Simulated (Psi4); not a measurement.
# PbSe (SMILES [Se][Pb]) at wB97X-V/def2-TZVPP (core potential)

What is the energy change on altering one bond length of PbSe at wB97X-V/def2-TZVPP (core potential)? The job is set up through an ASE script.

The calculation is run with Psi4 1.11.

## (1) Starting point

The species is PbSe (2 atoms), typed as a singlet with charge 0. SMILES: `[Se][Pb]`. The shape is that of a PBE0-D4/def2-TZVP optimisation.

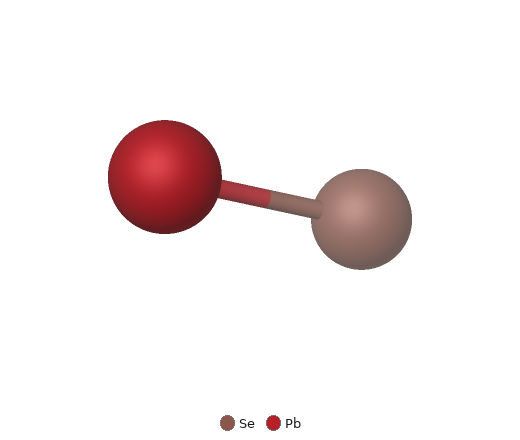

Viewed from a chosen angle; selenium brown, lead red.

## (2) The energy at wB97X-V/def2-TZVPP (core potential)

Input file pbse.xyz:

```xyz
2
PbSe
Se     0.000000     0.000000    -0.004980
Pb     0.000000     0.000000     2.397170
```

Input file run.py:

```python
import numpy as np
from ase.calculators.psi4 import Psi4
from ase.io import read

mol = read('pbse.xyz')
calc = Psi4(atoms=mol, method='wb97x-v', basis='def2-TZVPP', memory='1600MB', num_threads=1, charge=0, multiplicity=1, label='psi4-calc', reference='rks')
calc.psi4.set_options({'puream': True, 'e_convergence': 1e-09, 'd_convergence': 1e-08, 'scf_type': 'pk', 'dft_radial_points': 99, 'dft_spherical_points': 590})
mol.calc = calc

print(f'energy: {mol.get_potential_energy():.6f} eV')
```

Started as:

```bash
python run.py
```

psi4-calc.dat (excerpt; [...] marks lines left out):

```text
[...]
    !!!  WARNING: ECP capability is in beta. Please check occupations closely.  !!!
[...]
  Running in c1 symmetry.
[...]
  Nuclear repulsion =  164.779282551530940
[...]
  Multiplicity = 1
[...]
  Nalpha       = 28
  Nbeta        = 28
[...]
    Number of basis functions: 98
[...]
 WARNING: Atomic UHF is not converging! Try casting from a smaller basis or call Rob at CCMST.
[... 10 lines left out ...]
[...]
   @RKS iter   1: -2593.22579747144982   -3.08341e+00   2.23883e-02 DIIS/ADIIS
[...]
   @RKS iter  13: -2594.22305400446612   -3.54703e-11   1.86773e-08 DIIS
[...]
    Orbital Energies [Eh]
    ---------------------
    Doubly Occupied:
       1A   -453.658581     2A    -58.064014     3A    -52.105579
       4A    -52.105369     5A    -52.105369     6A     -7.877694
       7A     -5.819357     8A     -5.818125     9A     -5.818125
[... 5 lines of this table left out ...]
      25A     -0.575684    26A     -0.333604    27A     -0.322348
      28A     -0.322348
[...]
  @RKS Final Energy: -2594.22305400447704
   => Energetics <=
    Nuclear Repulsion Energy =            164.7792825515309403
    One-Electron Energy =               -4009.8347960192122628
    Two-Electron Energy =                1329.5369031631844337
    DFT Exchange-Correlation Energy =     -78.9287429943157832
    Empirical Dispersion Energy =           0.0000000000000000
    VV10 Nonlocal Energy =                  0.2242992943354884
    Total Energy =                      -2594.2230540044770351
[...]
 Multipole Moments:
 ------------------------------------------------------------------------------------
     Multipole            Electronic (a.u.)      Nuclear  (a.u.)        Total (a.u.)
 ------------------------------------------------------------------------------------
 L = 1.  Multiply by 2.5417464519 to convert [e a0] to [Debye]
 Dipole X            :          0.0000004            0.0000000            0.0000004
 Dipole Y            :         -0.0000000            0.0000000           -0.0000000
 Dipole Z            :         85.4815335          -83.7743234            1.7072101
 Magnitude           :                                                    1.7072101
[...]
```

On the terminal:

```text
energy: -70592.404956 eV
```

Wall time 27 s (1 thread of AMD EPYC 7R43 (Zen 3), shared host); peak memory 0.78 GiB.

## (3) The distorted shape at the same level

Input file run.py:

```python
import numpy as np
from ase.calculators.psi4 import Psi4
from ase import Atoms

atoms = Atoms(['Se', 'Pb'], positions=[
    [0.000000, 0.000000, -0.365330],
    [0.000000, 0.000000, 2.397170],
])
calc = Psi4(atoms=atoms, method='wb97x-v', basis='def2-TZVPP', memory='1600MB', num_threads=1, charge=0, multiplicity=1, label='pbse', reference='rks')
calc.psi4.set_options({'puream': True, 'e_convergence': 1e-09, 'd_convergence': 1e-08, 'scf_type': 'pk', 'dft_radial_points': 99, 'dft_spherical_points': 590})
atoms.calc = calc

print(f'energy: {atoms.get_potential_energy():.6f} eV')
```

Started as:

```bash
python run.py
```

pbse.dat (excerpt; [...] marks lines left out):

```text
[...]
    !!!  WARNING: ECP capability is in beta. Please check occupations closely.  !!!
[...]
  Running in c1 symmetry.
[...]
  Nuclear repulsion =  143.284906273723095
[...]
  Multiplicity = 1
[...]
  Nalpha       = 28
  Nbeta        = 28
[...]
    Number of basis functions: 98
[...]
 WARNING: Atomic UHF is not converging! Try casting from a smaller basis or call Rob at CCMST.
[... 10 lines left out ...]
[...]
   @RKS iter   1: -2593.09444767286595   -3.13999e+00   2.25433e-02 DIIS/ADIIS
[...]
   @RKS iter  15: -2594.18714436620030   -2.03272e-10   2.30054e-08 DIIS
[...]
    Orbital Energies [Eh]
    ---------------------
    Doubly Occupied:
       1A   -453.650086     2A    -58.054082     3A    -52.096389
       4A    -52.095309     5A    -52.095309     6A     -7.866609
       7A     -5.809540     8A     -5.806266     9A     -5.806266
[... 5 lines of this table left out ...]
      25A     -0.598092    26A     -0.321698    27A     -0.294557
      28A     -0.294557
[...]
  @RKS Final Energy: -2594.18714436623395
   => Energetics <=
    Nuclear Repulsion Energy =            143.2849062737230952
    One-Electron Energy =               -3966.8923144647369554
    Two-Electron Energy =                1308.0631252789057726
    DFT Exchange-Correlation Energy =     -78.8682488408304465
    Empirical Dispersion Energy =           0.0000000000000000
    VV10 Nonlocal Energy =                  0.2253873867043082
    Total Energy =                      -2594.1871443662339516
[...]
 Multipole Moments:
 ------------------------------------------------------------------------------------
     Multipole            Electronic (a.u.)      Nuclear  (a.u.)        Total (a.u.)
 ------------------------------------------------------------------------------------
 L = 1.  Multiply by 2.5417464519 to convert [e a0] to [Debye]
 Dipole X            :          0.0000001            0.0000000            0.0000001
 Dipole Y            :         -0.0000000            0.0000000           -0.0000000
 Dipole Z            :         98.8109980          -96.3414309            2.4695671
 Magnitude           :                                                    2.4695671
[...]
```

The script printed:

```text
energy: -70591.427805 eV
```

Wall time 27 s (1 thread of AMD EPYC 7R43 (Zen 3), shared host); peak memory 0.77 GiB.

## (4) Summary of results

Level: wB97X-V/def2-TZVPP (core potential).

| quantity | value |
| --- | --- |
| first shape: total energy | -2594.22305 Eh |
| first shape: dipole moment | 4.34 D |
| first shape: HOMO energy | -8.77 eV |
| first shape: LUMO energy | -0.71 eV |
| first shape: HOMO–LUMO gap | 8.06 eV |
| distorted shape: total energy | -2594.18714 Eh |
| distorted shape: dipole moment | 6.28 D |
| distorted shape: HOMO energy | -8.02 eV |
| distorted shape: LUMO energy | -1.36 eV |
| distorted shape: HOMO–LUMO gap | 6.66 eV |
| energy change with the Se1–Pb2 bond stretched from 2.402 to 2.763 Å | 0.977 eV |

In words: With the Se1–Pb2 bond stretched from 2.402 to 2.763 Å the energy rises by 0.98 eV (22.5 kcal/mol). The first shape isn't relaxed at this level, so the change isn't measured from a minimum.
